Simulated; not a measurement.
# W on the C site in C: how the atoms around it move

W on the C site in C, a crystal with space group Fd3̄m: neutral, in a supercell of 128 atoms whose total spin moment was set to 2 μB. The atoms were relaxed with PBEsol.

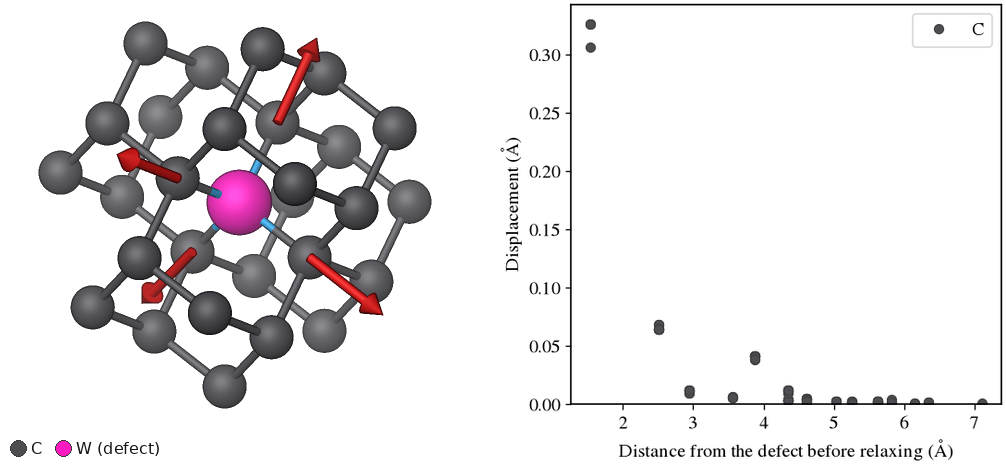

Left: the surroundings of the defect before relaxing, with arrows 5 times as long as the displacements. Right: how far each other atom moves.

The nearest neighbours of the W atom are four C. Their distance from it grows from 1.54 to 1.86 Å on average. The largest displacement of another atom is 0.33 Å; beyond 5.0 Å, half the shortest distance between a defect and its periodic image, no atom moves by more than 0.01 Å.

Cost of the run (relaxation of atoms, PBEsol, spin-polarised, WC127, 128 atoms, k-mesh 1×1×1, cutoff 420 eV): 2.6 min of wall time on 4 threads of Arm Neoverse V2, shared host.
